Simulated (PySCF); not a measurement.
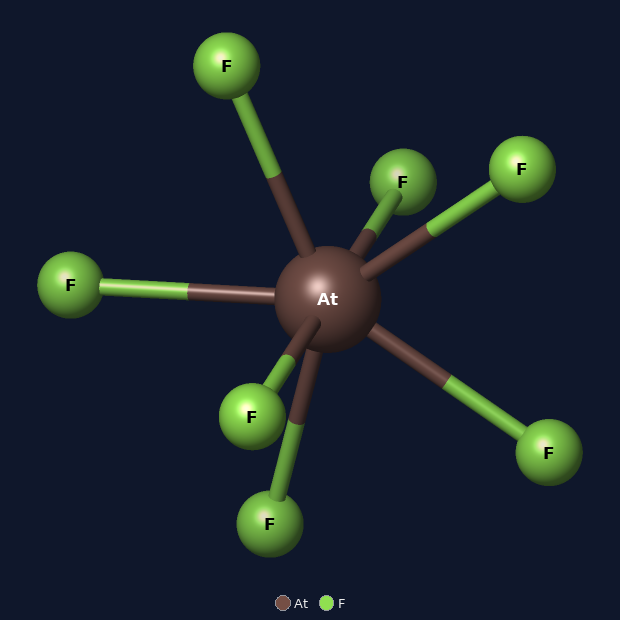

Ball-and-stick drawing of a structure.

What does the picture show?

It has 8 atoms: 1 astatine and 7 fluorine (AtF7). The point group is D5h.

The parts below concern this one geometry. Atoms keep their numbers from picture to picture. The geometry was computed by an optimisation with PBE0/def2-SVP with core potentials.

## Geometry

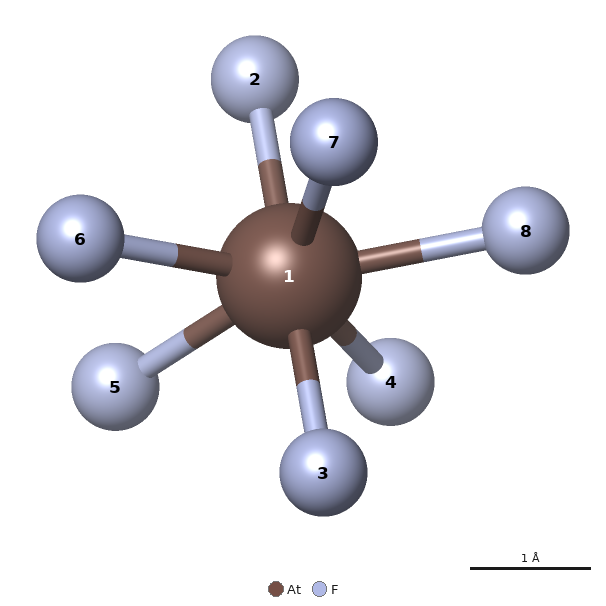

List the bonds and their lengths.

```tsv
bond	length (Å)
At1–F2	1.978
At1–F3	1.978
At1–F4	2.013
At1–F5	2.013
At1–F6	2.013
At1–F7	2.013
At1–F8	2.013
```

## Electronic properties

Method: RKS-based PBE0, At def2-SVP with ECP60, F def2-SVP; scalar-relativistic core potentials; density fitting (PySCF 2.14.0).

Computed properties:

- HOMO energy (Kohn–Sham orbital): −11.67 eV
- LUMO energy (Kohn–Sham orbital): −8.62 eV
- HOMO–LUMO gap: 3.05 eV
- mean static polarisability: 46.5 bohr³
- ideal-gas entropy at 298 K (rigid rotor, harmonic): 397.2 J/(mol K)
- harmonic zero-point energy: 41.0 kJ/mol

## Vibrations

Harmonic vibrations computed with RKS-based PBE0, At def2-SVP with ECP60, F def2-SVP; scalar-relativistic core potentials; density fitting (PySCF 2.14.0) at a stationary point of the same level.

**List the wavenumbers.**

18 modes: 50, 50, 194, 194, 238, 238, 260, 316, 316, 407, 407, 562, 562, 581, 600, 600, 630, 651 cm⁻¹.

## Charges

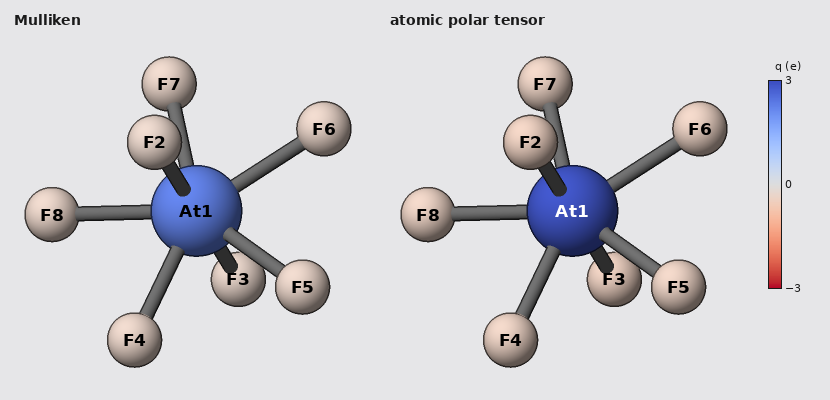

Atomic charges of one calculation by 2 schemes, on one colour scale. Method: PBE0/def2-SVP, core potentials on At (PySCF 2.14.0).

**Which scheme gives the most polar picture (largest mean size of the charges)?**

The atomic polar tensor charges are the largest in size here.

List the charges (e), one line for each set of equivalent atoms.

| atom | Mulliken | atomic polar tensor |
| --- | --- | --- |
| At1 | 2.21 | 2.84 |
| F2, F3 | −0.30 | −0.44 |
| F4, F5, F6… | −0.32 | −0.39 |

Mulliken values depend strongly on the basis set and can even reverse the polarity of a bond.

Of two timed runs behind this (inputs of 8 atoms), the shorter took 56 s of wall time and the longer 83 s, on 4 threads of Intel Xeon Platinum 8488C (Sapphire Rapids), where recorded. Some hosts were shared, so the times are rough.
